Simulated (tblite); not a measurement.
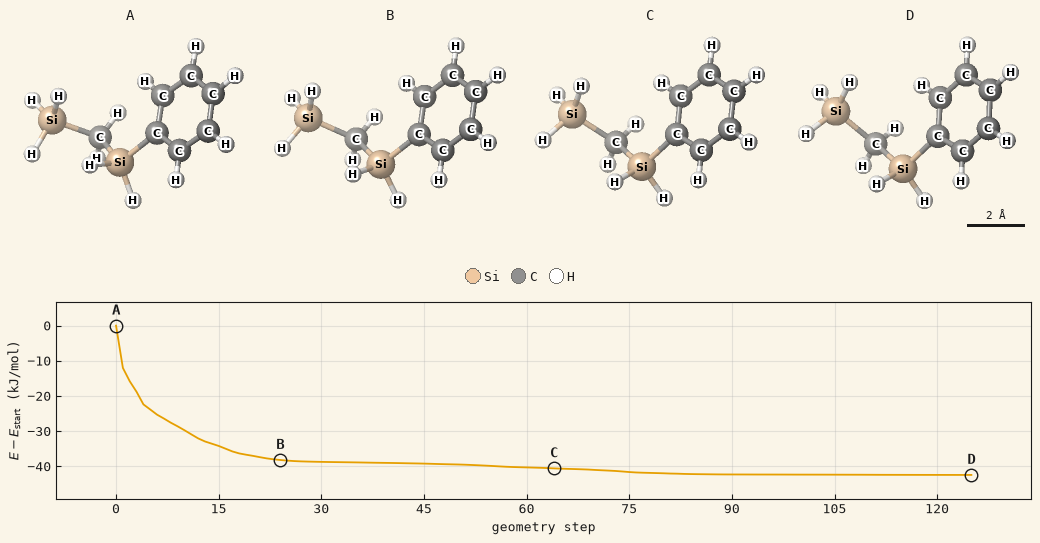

Frames of a relaxation of C$_{7}$H$_{12}$Si$_{2}$, marked on the history of the run. The picture is a ball-and-stick view, seen at a tilt.

Computed with GFN2-xTB geometry optimisation, gas phase (tblite 0.8.0). 

Q: Describe the path.

A: An H atom moves most after the best rigid fit: 0.78 Å. Largest moves by element: H 0.78 Å, Si 0.34 Å, C 0.29 Å. Among the contacts that change: C–Si 1.845 → 1.900 Å, C–Si 1.865 → 1.900 Å, C–H 1.122 → 1.090 Å, H–Si 1.494 → 1.464 Å. Among the angles between lasting bonds that change: Si–C–Si 106.7° → 116.6°, C–Si–H 105.4° → 111.3°, C–C–H 114.3° → 120.3°. Among other motions, torsion angles change about C–Si by about 35°. The energy falls by 42.4 kJ/mol in 125 geometry steps. The run took 1.3 s on 1 thread of Intel(R) Xeon(R) Platinum 8488C (shared host). From step 0 to 24: an H atom moves most (0.43 Å), energy −38.2 kJ/mol. From step 24 to 64: an H atom moves most (0.36 Å), energy −2.38 kJ/mol. From step 64 to 125: an H atom moves most (0.33 Å), energy −1.87 kJ/mol.

```
step  E − E(0), kJ/mol
   0              0.00
   1            -12.01
   2            -15.80
   3            -18.81
   4            -22.38
   5            -23.83
   6            -25.31
   7            -26.41
   8            -27.57
   9            -28.62
  10            -29.72
  16            -34.96
  22            -37.71
  28            -38.63
  34            -38.83
  40            -39.01
  46            -39.26
  52            -39.59
  58            -40.18
  64            -40.56
  71            -41.10
  77            -41.79
  83            -42.13
  89            -42.28
  95            -42.31
 101            -42.33
 107            -42.36
 113            -42.39
 119            -42.41
 125            -42.43
```
